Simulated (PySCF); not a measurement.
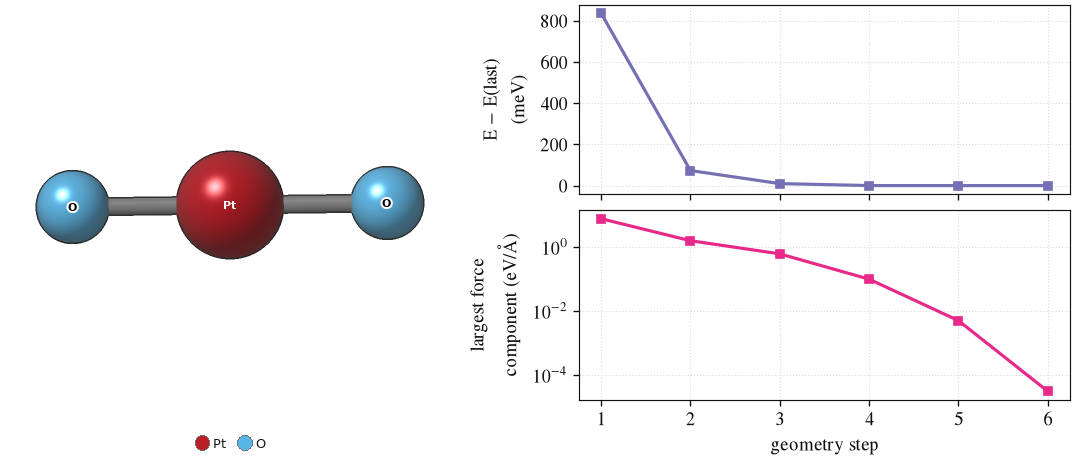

Beside the plot: the molecule at the start.

History of a geometry optimisation. O$_{2}$Pt molecule (charge +1), multiplicity 4; PySCF, UKS-based PBE0, Pt def2-TZVP with ECP60, O def2-TZVP; non-relativistic Hamiltonian with scalar-relativistic core potentials; density fitting. The start has point group D∞h, which is kept. A held symmetry can leave a saddle point.

The optimisation met its thresholds at geometry 6, counting the start as the first. The energy fell by about 840 meV from the first step to the last. The largest force component goes from about 7.6 eV/Å at the start to 3 × 10⁻⁵ eV/Å at the end.

Timing: the PySCF run behind this (3 atoms in its input) took 7.6 s on 4 threads (processor not recorded).
